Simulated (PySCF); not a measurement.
# C₂H₅ClO₂Si: magnetic properties

Aim: compute the magnetic properties of C₂H₅ClO₂Si (`Cl[SiH]1OCCO1`).

Computed with PySCF 2.14.0 and routines of our own; the level stands in each step. Atoms count from 0.

## (1) The system as given

11 atoms, charge 0, multiplicity 1; geometry from: GFN2-xTB.

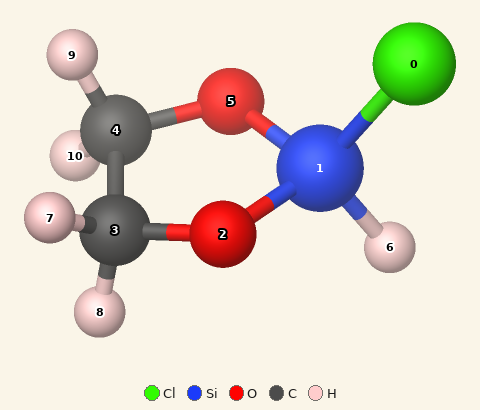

The starting geometry (chlorine green, silicon blue, oxygen red, carbon dark grey, hydrogen pink).

## (2) Magnetic properties: GIAO CAM-B3LYP/pcSseg-1

What the job is given:

```
{"job": {"kind": "mag", "xc": "CAM-B3LYP", "basis": "pcSseg-1", "isotopologues": 2}, "charge": 0, "multiplicity": 1}
Cl     2.993112    -0.348214     0.930614
Si     1.303278    -0.754578    -0.026580
O      0.035876    -0.806124     1.006835
C     -1.053200    -0.073486     0.517704
C     -0.523265     0.915228    -0.545657
O      0.749355     0.481717    -0.943869
H      1.403124    -1.954671    -0.833387
H     -1.528472     0.444193     1.352700
H     -1.769723    -0.768721     0.070054
H     -0.430403     1.923922    -0.132315
H     -1.174258     0.943405    -1.422063
```

Method: GIAO CAM-B3LYP/pcSseg-1 magnetisability, rotational g tensor and spin-rotation constants, non-relativistic, gas phase.

Command:

```console
OMP_NUM_THREADS=1 python excited_run.py task.json out
```

This one command runs all jobs of the session in turn.

What it wrote:

```text
coarse grid: 10696 points
cycle   1  E = -979.1409410379  dE =  1.169e+00  |g| = 9.400e-01  |ddm| = 3.025e+00
cycle   2  E = -979.0611054644  dE =  7.984e-02  |g| = 1.190e+00  |ddm| = 1.375e+00
cycle   3  E = -979.2964874091  dE = -2.354e-01  |g| = 6.155e-02  |ddm| = 7.818e-01
cycle   4  E = -979.2971675619  dE = -6.802e-04  |g| = 2.861e-02  |ddm| = 8.026e-02
cycle   5  E = -979.2973383351  dE = -1.708e-04  |g| = 3.530e-03  |ddm| = 3.055e-02
cycle   6  E = -979.2973409520  dE = -2.617e-06  |g| = 5.549e-04  |ddm| = 4.330e-03
final grid: 95368 points
cycle   7  E = -979.3563097906  dE = -1.835e-05  |g| = 3.648e-03  |ddm| = 1.032e-02
cycle   8  E = -979.3563095393  dE =  2.513e-07  |g| = 3.975e-03  |ddm| = 4.274e-03
cycle   9  E = -979.3563123134  dE = -2.774e-06  |g| = 4.134e-04  |ddm| = 2.247e-03
cycle  10  E = -979.3563123415  dE = -2.818e-08  |g| = 1.433e-04  |ddm| = 3.930e-04
cycle  11  E = -979.3563123456  dE = -4.048e-09  |g| = 2.048e-05  |ddm| = 1.232e-04
cycle  12  E = -979.3563123457  dE = -6.139e-11  |g| = 1.191e-05  |ddm| = 2.384e-05
converged SCF energy = -979.3563123457

Magnetisability tensor (1e-30 J/T^2)
    -1168.86       23.91      -32.85
       23.91    -1112.98      -36.66
      -32.85      -36.66    -1086.06
isotropic -1122.63   principal values   -1182.41  -1138.55  -1046.93
isotropic susceptibility -67.606 1e-6 cm^3/mol

Inertial axes            a          b          c
rot. const./GHz      5.4943     1.6793     1.4720
chi total           -71.205    -63.051    -68.562
chi diamagnetic    -313.055   -778.194   -868.091
chi paramagnetic    241.849    715.142    799.528
quadrupole/D A        6.419     -7.809      1.391
g nuclear            0.5759     0.5496     0.5402
g electronic        -0.6243    -0.5642    -0.5529
g total             -0.0484    -0.0146    -0.0127

Spin-rotation constants (kHz, H = +C I.J)
atom  isotope        aa         bb         cc
  0   35Cl        0.751      0.331      0.203
  6     1H       -0.481     -0.161      0.071
  7     1H       -0.513     -0.104      0.011
  8     1H       -0.288     -0.145     -0.015
  9     1H       -0.577     -0.140      0.063
 10     1H       -0.082     -0.105     -0.108
  1   29Si*      -3.447     -1.005     -0.976
  2    17O*      -0.733     -0.082     -0.134
  3    13C*       0.944      0.378      0.364
* in the singly substituted isotopologue

Isotopologues: g along a, b, c
2H    at 6,7,8,9,10        -0.0424    -0.0135    -0.0119
37Cl  at 0                 -0.0483    -0.0141    -0.0124
```

Wall time 20 s (1 thread of Arm Neoverse V1, shared host); peak memory 0.74 GiB.

Key values:

```
              quantity                      value
       magnetisability           -1123·10⁻³⁰ J/T²
  molar susceptibility         -67.6·10⁻⁶ cm³/mol
rotational g (a, b, c)  -0.0484, -0.0146, -0.0127
```

## (3) Magnetic properties: common gauge origin PBE0/def2-SVP

Settings changed since step 2:

```diff
@@ -1,2 +1,2 @@
-{"job": {"kind": "mag", "xc": "CAM-B3LYP", "basis": "pcSseg-1", "isotopologues": 2}, "charge": 0, "multiplicity": 1}
+{"job": {"kind": "mag", "xc": "PBE0", "basis": "def2-SVP", "gauge": [0, 0, 0]}, "charge": 0, "multiplicity": 1}
 Cl     2.993112    -0.348214     0.930614
```

Level: common gauge origin PBE0/def2-SVP magnetisability, rotational g tensor and spin-rotation constants, non-relativistic, gas phase.

What it wrote:

```text
coarse grid: 10696 points
cycle   1  E = -978.2787119437  dE =  1.014e+00  |g| = 8.360e-01  |ddm| = 3.472e+00
cycle   2  E = -978.1279078842  dE =  1.508e-01  |g| = 1.226e+00  |ddm| = 1.732e+00
cycle   3  E = -978.4101306508  dE = -2.822e-01  |g| = 6.566e-02  |ddm| = 1.087e+00
cycle   4  E = -978.4109021471  dE = -7.715e-04  |g| = 2.756e-02  |ddm| = 9.754e-02
cycle   5  E = -978.4111019037  dE = -1.998e-04  |g| = 5.165e-03  |ddm| = 3.980e-02
cycle   6  E = -978.4111086192  dE = -6.716e-06  |g| = 7.020e-04  |ddm| = 6.054e-03
final grid: 95368 points
cycle   7  E = -978.5359370126  dE = -1.186e-05  |g| = 1.019e-02  |ddm| = 2.113e-02
cycle   8  E = -978.5359160740  dE =  2.094e-05  |g| = 1.472e-02  |ddm| = 1.747e-02
cycle   9  E = -978.5359571708  dE = -4.110e-05  |g| = 7.205e-04  |ddm| = 1.060e-02
cycle  10  E = -978.5359572908  dE = -1.200e-07  |g| = 1.138e-04  |ddm| = 8.132e-04
cycle  11  E = -978.5359572937  dE = -2.826e-09  |g| = 2.841e-05  |ddm| = 1.308e-04
cycle  12  E = -978.5359572938  dE = -1.119e-10  |g| = 1.916e-05  |ddm| = 4.183e-05
converged SCF energy = -978.5359572938

Magnetisability tensor (1e-30 J/T^2)
    -2846.51     -510.82      999.09
     -510.82    -6737.02     -532.01
      999.09     -532.01    -6329.33
isotropic -5304.28   principal values   -7109.53  -6317.40  -2485.93
isotropic susceptibility -319.432 1e-6 cm^3/mol

Inertial axes            a          b          c
rot. const./GHz      5.4943     1.6793     1.4720
chi total          -150.406   -380.467   -427.422
chi diamagnetic    -311.115   -776.592   -866.065
chi paramagnetic    160.710    396.125    438.643
quadrupole/D A        6.277     -7.378      1.102
g nuclear            0.5759     0.5496     0.5402
g electronic        -0.4148    -0.3125    -0.3033
g total              0.1610     0.2371     0.2368

Spin-rotation constants (kHz, H = +C I.J)
atom  isotope        aa         bb         cc
  0   35Cl        0.680      0.215      0.129
  6     1H        0.379     -0.158     -0.298
  7     1H       -0.422     -0.036      0.063
  8     1H       -0.660     -0.004      0.136
  9     1H       -0.571     -0.245     -0.110
 10     1H       -0.297      0.112      0.167
  1   29Si*      -3.049     -0.730     -0.729
  2    17O*      -0.494      0.005     -0.036
  3    13C*       0.501      0.294      0.250
* in the singly substituted isotopologue
```

Run time: 4.2 s. Hardware: 1 thread of Arm Neoverse V1, shared host; peak memory 0.56 GiB.

A normal end doesn't make this result sound: a common gauge origin replaces GIAOs, so the magnetic properties depend on where the origin lies.

## (4) Magnetic properties: common gauge origin KT3/STO-3G

Settings changed since step 3:

```diff
@@ -1,2 +1,2 @@
-{"job": {"kind": "mag", "xc": "PBE0", "basis": "def2-SVP", "gauge": [0, 0, 0]}, "charge": 0, "multiplicity": 1}
+{"job": {"kind": "mag", "xc": "KT3", "basis": "STO-3G", "gauge": [0, 0, 0]}, "charge": 0, "multiplicity": 1}
 Cl     2.993112    -0.348214     0.930614
```

With the program's defaults for keys left out, this is: common gauge origin KT3/STO-3G magnetisability, rotational g tensor and spin-rotation constants, non-relativistic, gas phase.

What it wrote:

```text
coarse grid: 10696 points
cycle   1  E = -976.5424711322  dE =  7.873e-01  |g| = 7.760e-01  |ddm| = 4.257e+00
cycle   2  E = -976.2550662046  dE =  2.874e-01  |g| = 1.298e+00  |ddm| = 3.198e+00
cycle   3  E = -976.7594113349  dE = -5.043e-01  |g| = 9.109e-02  |ddm| = 2.103e+00
cycle   4  E = -976.7629449528  dE = -3.534e-03  |g| = 4.066e-02  |ddm| = 3.178e-01
cycle   5  E = -976.7635539681  dE = -6.090e-04  |g| = 1.537e-02  |ddm| = 9.352e-02
cycle   6  E = -976.7636321071  dE = -7.814e-05  |g| = 2.106e-03  |ddm| = 2.809e-02
cycle   7  E = -976.7636339301  dE = -1.823e-06  |g| = 1.682e-04  |ddm| = 4.461e-03
final grid: 95368 points
cycle   8  E = -976.7929591496  dE = -3.041e-05  |g| = 1.143e-02  |ddm| = 4.086e-02
cycle   9  E = -976.7929349891  dE =  2.416e-05  |g| = 1.398e-02  |ddm| = 4.722e-02
cycle  10  E = -976.7930065633  dE = -7.157e-05  |g| = 1.292e-03  |ddm| = 2.649e-02
cycle  11  E = -976.7930070642  dE = -5.009e-07  |g| = 1.247e-04  |ddm| = 1.865e-03
cycle  12  E = -976.7930070692  dE = -4.978e-09  |g| = 3.102e-05  |ddm| = 2.153e-04
cycle  13  E = -976.7930070695  dE = -3.301e-10  |g| = 3.060e-06  |ddm| = 5.424e-05
converged SCF energy = -976.7930070695

Magnetisability tensor (1e-30 J/T^2)
    -5026.47    -1115.94     1581.31
    -1115.94   -11765.02     -998.89
     1581.31     -998.89   -11234.65
isotropic -9342.05   principal values  -12534.44 -11083.31  -4408.40
isotropic susceptibility -562.591 1e-6 cm^3/mol

Inertial axes            a          b          c
rot. const./GHz      5.4943     1.6793     1.4720
chi total          -265.568   -667.556   -754.650
chi diamagnetic    -304.128   -776.161   -864.687
chi paramagnetic     38.560    108.605    110.037
quadrupole/D A       -0.610     -3.131      3.741
g nuclear            0.5759     0.5496     0.5402
g electronic        -0.0995    -0.0857    -0.0761
g total              0.4763     0.4639     0.4641

Spin-rotation constants (kHz, H = +C I.J)
atom  isotope        aa         bb         cc
  0   35Cl        0.357      0.135      0.132
  6     1H        0.379     -0.307     -0.664
  7     1H       -0.070      0.338      0.294
  8     1H       -1.256      0.469      0.532
  9     1H       -0.255     -0.116     -0.240
 10     1H       -0.658      0.713      0.783
  1   29Si*      -2.163     -0.459     -0.441
  2    17O*      -0.499     -0.106     -0.177
  3    13C*       0.241      0.303      0.192
* in the singly substituted isotopologue
```

Wall time 3.5 s (1 thread of Arm Neoverse V1, shared host); peak memory 0.34 GiB.

A normal end doesn't make this result sound: a common gauge origin replaces GIAOs, so the magnetic properties depend on where the origin lies; the basis STO-3G is minimal.

## (5) Magnetic properties: GIAO KT1/ANO-RCC-VDZP

Settings changed since step 4:

```diff
@@ -1,2 +1,2 @@
-{"job": {"kind": "mag", "xc": "KT3", "basis": "STO-3G", "gauge": [0, 0, 0]}, "charge": 0, "multiplicity": 1}
+{"job": {"kind": "mag", "xc": "KT1", "basis": "ANO-RCC-VDZP", "scf": {"guess": "random", "max_cycle": 65}}, "charge": 0, "multiplicity": 1}
 Cl     2.993112    -0.348214     0.930614
```

Method: GIAO KT1/ANO-RCC-VDZP magnetisability, rotational g tensor and spin-rotation constants, non-relativistic, gas phase.

What it wrote:

```text
start from random orthonormal orbitals
final grid: 95368 points
cycle   1  E = -888.9847312742  dE = -4.987e+02  |g| = 8.214e+00  |ddm| = 2.620e+02
cycle   2  E = -588.3099699270  dE =  3.007e+02  |g| = 2.104e+01  |ddm| = 4.529e+01
cycle   3  E = -925.3742673237  dE = -3.371e+02  |g| = 1.073e+01  |ddm| = 2.227e+01
cycle   4  E = -953.2847371826  dE = -2.791e+01  |g| = 6.885e+00  |ddm| = 1.286e+01
cycle   5  E = -964.1881977757  dE = -1.090e+01  |g| = 6.136e+00  |ddm| = 3.126e+01
cycle   6  E = -984.3073907437  dE = -2.012e+01  |g| = 2.131e+00  |ddm| = 3.088e+01
cycle   7  E = -985.2370639952  dE = -9.297e-01  |g| = 1.076e+00  |ddm| = 3.566e+00
cycle   8  E = -985.3615121780  dE = -1.244e-01  |g| = 7.586e-01  |ddm| = 1.597e+00
cycle   9  E = -985.4791536881  dE = -1.176e-01  |g| = 1.324e-01  |ddm| = 8.216e-01
cycle  10  E = -985.4828602037  dE = -3.707e-03  |g| = 5.064e-02  |ddm| = 1.995e-01
cycle  11  E = -985.4834167182  dE = -5.565e-04  |g| = 2.139e-02  |ddm| = 7.518e-02
cycle  12  E = -985.4835425256  dE = -1.258e-04  |g| = 4.452e-03  |ddm| = 3.006e-02
cycle  13  E = -985.4835473881  dE = -4.862e-06  |g| = 1.969e-03  |ddm| = 7.923e-03
cycle  14  E = -985.4835484659  dE = -1.078e-06  |g| = 2.409e-04  |ddm| = 2.368e-03
cycle  15  E = -985.4835484801  dE = -1.426e-08  |g| = 7.775e-05  |ddm| = 3.474e-04
cycle  16  E = -985.4835484820  dE = -1.879e-09  |g| = 1.349e-05  |ddm| = 1.046e-04
cycle  17  E = -985.4835484821  dE = -5.025e-11  |g| = 2.614e-06  |ddm| = 2.227e-05
converged SCF energy = -985.4835484821

Magnetisability tensor (1e-30 J/T^2)
    -1155.91       16.41      -46.45
       16.41    -1095.90      -47.80
      -46.45      -47.80    -1067.96
isotropic -1106.59   principal values   -1176.14  -1127.52  -1016.11
isotropic susceptibility -66.640 1e-6 cm^3/mol

Inertial axes            a          b          c
rot. const./GHz      5.4943     1.6793     1.4720
chi total           -70.549    -61.202    -68.170
chi diamagnetic    -312.672   -778.109   -867.350
chi paramagnetic    242.123    716.907    799.180
quadrupole/D A        6.453     -7.270      0.817
g nuclear            0.5759     0.5496     0.5402
g electronic        -0.6250    -0.5656    -0.5527
g total             -0.0491    -0.0160    -0.0125

Spin-rotation constants (kHz, H = +C I.J)
atom  isotope        aa         bb         cc
  0   35Cl        0.781      0.333      0.182
  6     1H       -0.460     -0.149      0.084
  7     1H       -0.498     -0.104      0.017
  8     1H       -0.278     -0.145     -0.009
  9     1H       -0.573     -0.140      0.070
 10     1H       -0.054     -0.105     -0.106
  1   29Si*      -3.038     -0.875     -0.893
  2    17O*      -0.844     -0.131     -0.153
  3    13C*       0.893      0.365      0.353
* in the singly substituted isotopologue
```

Run time: 60 s. Hardware: 1 thread of Arm Neoverse V1, shared host; peak memory 0.47 GiB.

Despite a poor start guess, the SCF converged in 17 cycles.

In short:

```
              quantity                      value
       magnetisability           -1107·10⁻³⁰ J/T²
  molar susceptibility         -66.6·10⁻⁶ cm³/mol
rotational g (a, b, c)  -0.0491, -0.0160, -0.0125
```

## (6) Magnetic properties side by side

```
                  level  ξ (10⁻³⁰ J/T²)     g(a)     g(b)  gap (eV)  functions  time
GIAO CAM-B3LYP/pcSseg-1           -1123  -0.0484  -0.0146     11.57        141  20 s
  GIAO KT1/ANO-RCC-VDZP           -1107  -0.0491  -0.0160      6.22        117  60 s
```

## (7) Summary of results

```
                                                quantity                               value
       magnetisability (step 2, GIAO CAM-B3LYP/pcSseg-1)                    -1123·10⁻³⁰ J/T²
  molar susceptibility (step 2, GIAO CAM-B3LYP/pcSseg-1)                  -67.6·10⁻⁶ cm³/mol
rotational g (a, b, c) (step 2, GIAO CAM-B3LYP/pcSseg-1)           -0.0484, -0.0146, -0.0127
                         magnetisability over the levels           -1123 to -1107·10⁻³⁰ J/T²
                                                    runs  0 failed, 2 ended on unsound input
```

In words: The magnetisability spreads by 1.4 % over 2 levels, from GIAO CAM-B3LYP/pcSseg-1 (20 s) to GIAO KT1/ANO-RCC-VDZP (60 s); the runs took 20 s to 60 s. Two levels can agree by chance, so this spread shows no convergence. Vibrational averaging and real surroundings are missing from these values.
